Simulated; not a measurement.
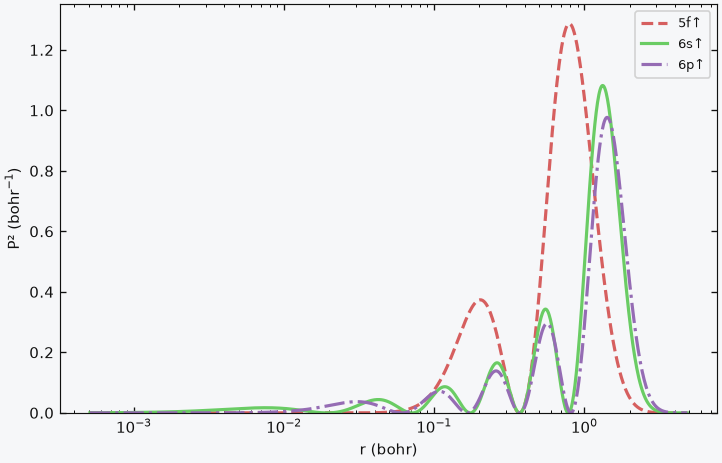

Es⁶⁺ (Z = 99, 93 electrons) in the configuration [Xe] 4f14 5d10 5f8 6s2 6p5 (high spin). The calculation used the in-house radial solver at this level: non-relativistic Kohn-Sham, PBE, spin-polarised, spherical densities, point nucleus.

The plot shows the radial probability densities P² of 6s up, 5f up and 6p up.

### What does the plot show?

5f up: outer maximum at 0.794 bohr, ⟨r⟩ = 0.947 bohr, 1 node, eigenvalue −95.5 eV; 6s up: outer maximum at 1.32 bohr, ⟨r⟩ = 1.41 bohr, 5 nodes, eigenvalue −111.6 eV; 6p up: outer maximum at 1.42 bohr, ⟨r⟩ = 1.53 bohr, 4 nodes, eigenvalue −92.8 eV.

Run time: the run behind this took 0.33 s (wall time) on one thread (processor not recorded).
